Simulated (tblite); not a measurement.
**Geometry relaxation, with input and output: C3H12BGeN (part 1 of 2)**

System: C3H12BGeN, SMILES C[C]1(C)[NH2+][BH2-][GeH2]1.
Method: GFN2-xTB geometry optimisation, gas phase (tblite 0.8.0).

It belongs to a series of runs on one base structure; here: C replaced by Ge.

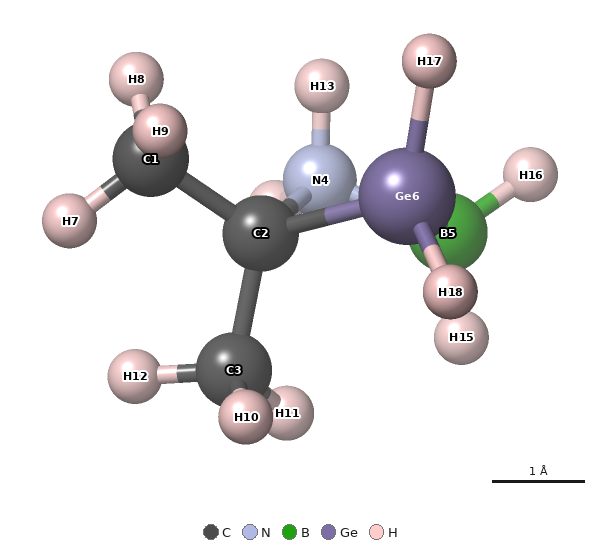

**Figure 1.** The input geometry (ball-and-stick view, seen at a tilt; atoms are numbered from 1 in the order of the input). Sticks mark near contacts.

### Input
```
{"job": {"kind": "relax", "xc": "GFN2-xTB", "basis": "xTB"}, "charge": 0, "multiplicity": 1}
C     -1.297300     1.082800    -0.742500
C     -0.378700     0.111900    -0.041900
C     -1.117100    -0.899300     0.838800
N      0.555200    -0.477000    -0.979300
B      1.657800    -0.829800     0.015900
Ge     1.133100     0.944300     0.819600
H     -2.338000     0.686400    -0.607600
H     -1.086600     1.136600    -1.833600
H     -1.235700     2.069600    -0.251100
H     -1.277600    -0.491600     1.859900
H     -0.625600    -1.873300     0.845000
H     -2.114300    -1.064000     0.330800
H      0.889000     0.276600    -1.609200
H      0.107500    -1.266400    -1.476400
H      1.453300    -1.700300     0.767300
H      2.759200    -0.829200    -0.385100
H      1.788800     2.123500     0.082800
H      1.118200     1.005400     2.354900
```

The first line tells a small driver script what to run in tblite; the rest is the geometry in Å.

Run as:
```bash
OMP_NUM_THREADS=1 python <driver script> task.json out
```

### Log
```
step      E/eV     max force
  0    -504.78078    3.551
  1    -505.21818    2.294
  2    -505.58943    1.128
  3    -505.77469    1.013
  4    -505.90535    1.087
  5    -505.99839    0.898
  6    -506.08331    0.642
  7    -506.14436    0.611
  8    -506.18522    0.499
  9    -506.21764    0.410
 10    -506.24011    0.341
 11    -506.25489    0.259
 12    -506.26597    0.286
 13    -506.27421    0.248
 14    -506.28057    0.197
 15    -506.28626    0.196
 16    -506.29296    0.264
 17    -506.30126    0.332
 18    -506.30985    0.255
 19    -506.31706    0.186
 20    -506.32344    0.187
 21    -506.33084    0.266
 22    -506.33987    0.275
 23    -506.34975    0.263
 24    -506.35936    0.223
 25    -506.36858    0.209
 26    -506.37761    0.248
 27    -506.38539    0.194
 28    -506.39070    0.186
 29    -506.39493    0.166
 30    -506.40022    0.221
 31    -506.40764    0.314
 32    -506.41650    0.282
 33    -506.42407    0.225
 34    -506.42939    0.169
 35    -506.43356    0.265
 36    -506.43920    0.278
 37    -506.45154    0.199
 38    -506.45798    0.153
 39    -506.46259    0.183
 40    -506.46663    0.196
 41    -506.47213    0.193
 42    -506.47625    0.174
 43    -506.48131    0.147
 44    -506.48572    0.155
 45    -506.48884    0.147
 46    -506.49193    0.151
 47    -506.49607    0.153
 48    -506.50042    0.174
 49    -506.50430    0.130
 50    -506.50701    0.129
 51    -506.50901    0.121
 52    -506.51115    0.136
 53    -506.51364    0.158
 54    -506.51615    0.133
 55    -506.51796    0.135
 56    -506.51922    0.118
 57    -506.52065    0.096
 58    -506.52242    0.081
 59    -506.52411    0.118
 60    -506.52615    0.109
 61    -506.52760    0.082
 62    -506.52870    0.066
 63    -506.52972    0.069
 64    -506.53096    0.087
 65    -506.53197    0.064
 66    -506.53259    0.056
 67    -506.53315    0.060
 68    -506.53387    0.073
 69    -506.53473    0.127
 70    -506.53566    0.081
 71    -506.53650    0.051
 72    -506.53719    0.053
 73    -506.53759    0.059
 74    -506.53822    0.054
 75    -506.53862    0.040
 76    -506.53895    0.036
 77    -506.53918    0.033
 78    -506.53934    0.030
 79    -506.53947    0.027
 80    -506.53958    0.023
 81    -506.53967    0.020
 82    -506.53974    0.019
 83    -506.53979    0.015
 84    -506.53983    0.013
 85    -506.53988    0.015
 86    -506.53993    0.017
 87    -506.53997    0.016
 88    -506.53999    0.015
 89    -506.54002    0.014
 90    -506.54004    0.015
 91    -506.54008    0.016
 92    -506.54012    0.015
 93    -506.54015    0.012
 94    -506.54017    0.011
 95    -506.54019    0.012
 96    -506.54022    0.018
 97    -506.54025    0.019
 98    -506.54028    0.013
 99    -506.54029    0.009
```

### Trajectory as extended XYZ (Å, eV, eV/Å), 12 of the 100 frames kept, from step=0 to step=99
```
18
Properties=species:S:1:pos:R:3:forces:R:3 step=0 energy=-504.78078
C    -1.2973    1.0828   -0.7425   -1.6090  -0.2270  -0.1820
C    -0.3787    0.1119   -0.0419   -0.8720   1.2590   0.4310
C    -1.1171   -0.8993    0.8388   -1.0750   0.1930  -1.0480
N     0.5552   -0.4770   -0.9793   -1.1970  -1.4940  -1.5750
B     1.6578   -0.8298    0.0159    2.1840   0.5550   1.0540
Ge    1.1331    0.9443    0.8196    2.7830  -0.4940   2.1500
H    -2.3380    0.6864   -0.6076    0.4640   0.7560  -0.4600
H    -1.0866    1.1366   -1.8336   -0.1800   0.2540   0.7260
H    -1.2357    2.0696   -0.2511   -0.2210  -0.3730  -0.6160
H    -1.2776   -0.4916    1.8599    0.1350  -0.4630  -0.7700
H    -0.6256   -1.8733    0.8450    0.0340   0.3670   0.3340
H    -2.1143   -1.0640    0.3308    0.6360  -0.0410   0.8450
H     0.8890    0.2766   -1.6092   -0.3310  -0.9100   0.2360
H     0.1075   -1.2664   -1.4764    0.4320   0.4660  -0.3870
H     1.4533   -1.7003    0.7673   -0.1670  -0.5590  -0.1270
H     2.7592   -0.8292   -0.3851    0.3030  -0.5870  -0.7790
H     1.7888    2.1235    0.0828   -0.8230   0.3710   0.3260
H     1.1182    1.0054    2.3549   -0.4950   0.9280  -0.1590
18
Properties=species:S:1:pos:R:3:forces:R:3 step=9 energy=-506.21764
C    -1.3408    1.1099   -0.7362    0.1450  -0.0090   0.0010
C    -0.3641    0.1725    0.0034   -0.0060   0.1610   0.0100
C    -1.1486   -0.8668    0.8095    0.1850   0.1190  -0.0910
N     0.5620   -0.5457   -0.9567   -0.3720   0.1300   0.0420
B     1.8136   -0.9279   -0.0333    0.0190   0.1880   0.3640
Ge    1.3440    0.8417    0.9808   -0.0160  -0.0390   0.0730
H    -2.3759    0.7757   -0.6745    0.0030  -0.1420   0.0690
H    -1.1128    1.1869   -1.7990    0.1800   0.0300  -0.0330
H    -1.3277    2.1208   -0.3268    0.1880  -0.0980   0.0540
H    -1.3118   -0.5077    1.8281    0.0090  -0.0530  -0.1620
H    -0.5856   -1.7966    0.8545   -0.0570   0.0530   0.1570
H    -2.1239   -1.0825    0.3676    0.0490  -0.0220  -0.0130
H     0.8817    0.1427   -1.6328    0.0660   0.0560   0.0210
H     0.1163   -1.2871   -1.4888   -0.1180  -0.2910  -0.0120
H     1.5513   -1.8222    0.6995    0.1310  -0.1120  -0.2560
H     2.8516   -1.0106   -0.5948   -0.1990  -0.0060  -0.1250
H     1.5659    2.1999    0.2687   -0.1490  -0.0130   0.1400
H     0.9960    1.3034    2.4192   -0.0600   0.0480  -0.2400
18
Properties=species:S:1:pos:R:3:forces:R:3 step=18 energy=-506.30985
C    -1.2947    1.1159   -0.7313    0.0810   0.0250   0.0200
C    -0.3519    0.1734    0.0146    0.1090   0.0630   0.0810
C    -1.1403   -0.8533    0.8136    0.0920   0.0550   0.0390
N     0.5368   -0.5735   -0.9344   -0.2160   0.0900  -0.0800
B     1.8012   -0.9307   -0.0346    0.0510   0.0410  -0.0180
Ge    1.3281    0.8416    0.9962   -0.0180  -0.0620  -0.0020
H    -2.3229    0.7642   -0.6873   -0.1020   0.0500  -0.0450
H    -1.0243    1.2138   -1.7808    0.0740   0.0120  -0.0880
H    -1.2589    2.1122   -0.2989   -0.0310   0.0340   0.0760
H    -1.3417   -0.4658    1.8097   -0.1410  -0.0020  -0.0230
H    -0.5552   -1.7623    0.9260   -0.0600  -0.0020   0.0820
H    -2.0872   -1.0996    0.3290    0.0110  -0.0910   0.0610
H     0.8586    0.0886   -1.6324    0.0350   0.0600  -0.0900
H     0.0726   -1.3312   -1.4270   -0.0910  -0.2350  -0.0400
H     1.6096   -1.9029    0.6098    0.0750   0.0680   0.0190
H     2.7763   -0.9535   -0.6923    0.1670   0.0110   0.0010
H     1.4778    2.2228    0.3314    0.0180  -0.0480  -0.0380
H     0.9074    1.3465    2.3771   -0.0550  -0.0700   0.0450
18
Properties=species:S:1:pos:R:3:forces:R:3 step=27 energy=-506.38539
C    -1.2228    1.1541   -0.7137    0.0470  -0.0440   0.0280
C    -0.3430    0.1508    0.0235    0.1000   0.0570   0.1440
C    -1.1513   -0.8314    0.8565    0.0220   0.0120  -0.0270
N     0.4867   -0.6458   -0.9452   -0.1090   0.1220   0.0260
B     1.8317   -0.9001   -0.1188   -0.0040  -0.0240   0.0720
Ge    1.3168    0.8074    1.0061   -0.0450  -0.0480  -0.0640
H    -2.2608    0.8367   -0.7855   -0.0920  -0.0550  -0.0450
H    -0.8421    1.3106   -1.7220   -0.0460   0.1110  -0.0680
H    -1.1960    2.1169   -0.2067   -0.0610  -0.0390   0.0440
H    -1.5180   -0.3571    1.7662    0.0020   0.0740  -0.1220
H    -0.5269   -1.6726    1.1603   -0.0310   0.0970  -0.0180
H    -2.0097   -1.2152    0.3027   -0.0600  -0.0840  -0.0270
H     0.7323   -0.0431   -1.7246   -0.0030   0.0400  -0.0410
H    -0.0182   -1.4445   -1.3259    0.0720  -0.1800   0.0120
H     1.7630   -1.8951    0.5027    0.0120  -0.0830   0.0930
H     2.7945   -0.7990   -0.7893    0.0270   0.0190  -0.0760
H     1.4160    2.1882    0.3496    0.0510   0.0680   0.0270
H     0.7391    1.2458    2.3524    0.1190  -0.0420   0.0420
18
Properties=species:S:1:pos:R:3:forces:R:3 step=36 energy=-506.43920
C    -1.2220    1.1736   -0.7182    0.1050  -0.1110   0.0440
C    -0.3520    0.1452   -0.0005    0.1620   0.0650   0.2160
C    -1.1805   -0.7993    0.8497    0.0610   0.0250   0.0470
N     0.4730   -0.6894   -0.9440   -0.0950   0.1120   0.0550
B     1.8588   -0.8940   -0.1433   -0.0800   0.0790  -0.0160
Ge    1.3205    0.7894    0.9887   -0.0330  -0.0240  -0.0840
H    -2.2423    0.8241   -0.8750   -0.0400  -0.0300  -0.0780
H    -0.7968    1.4506   -1.6835    0.0170   0.0060   0.0100
H    -1.2579    2.0812   -0.1143   -0.0910  -0.0950  -0.0310
H    -1.6498   -0.2344    1.6557    0.0060  -0.0980  -0.0750
H    -0.5287   -1.5559    1.2935   -0.1220   0.1020   0.0110
H    -1.9631   -1.3067    0.2755    0.0240   0.0420   0.0000
H     0.6437   -0.1274   -1.7728    0.0950  -0.0870  -0.0570
H     0.0217   -1.5567   -1.2295   -0.0890  -0.0180  -0.0570
H     1.8584   -1.9000    0.4780   -0.0490   0.0500  -0.0440
H     2.7812   -0.7469   -0.8628    0.0540  -0.0250  -0.0150
H     1.4324    2.2063    0.4133    0.0130   0.0260   0.0400
H     0.7948    1.1467    2.3780    0.0630  -0.0180   0.0330
18
Properties=species:S:1:pos:R:3:forces:R:3 step=45 energy=-506.48884
C    -1.2172    1.1593   -0.7210    0.0610   0.0000  -0.0070
C    -0.3350    0.1596    0.0077    0.0480   0.0310   0.0660
C    -1.1986   -0.7526    0.8590    0.0300   0.0480  -0.0010
N     0.4507   -0.7092   -0.9402   -0.0200  -0.0460   0.0830
B     1.8775   -0.8711   -0.1953   -0.1090   0.0670  -0.0020
Ge    1.3606    0.7929    0.9617    0.0180  -0.0050  -0.0540
H    -2.1725    0.7326   -1.0366    0.0310  -0.0220  -0.0570
H    -0.7104    1.5670   -1.5942    0.0370   0.0540  -0.0190
H    -1.4200    1.9879   -0.0438   -0.0650  -0.0290  -0.0570
H    -1.7991   -0.1562    1.5388   -0.0310   0.0730   0.0250
H    -0.5898   -1.4169    1.4654    0.0810  -0.0970  -0.0250
H    -1.8771   -1.3480    0.2410   -0.0160  -0.0420   0.0230
H     0.6010   -0.2445   -1.8318   -0.0790   0.1040   0.0670
H    -0.0252   -1.5899   -1.1281   -0.0030  -0.0520  -0.0630
H     1.8980   -1.8719    0.4314    0.0360   0.0010  -0.0120
H     2.7711   -0.7175   -0.9522    0.0050  -0.0600  -0.0010
H     1.4493    2.2578    0.5220   -0.0080  -0.0060  -0.0140
H     0.9279    1.0270    2.4043   -0.0160  -0.0170   0.0490
```

The GFN2-xTB geometry optimisation behind this (18 atoms in its input) took 1.1 s of wall time on one thread of Arm Neoverse N1, with a peak memory of 0.18 GiB. The host was shared with other jobs, which can slow a run.
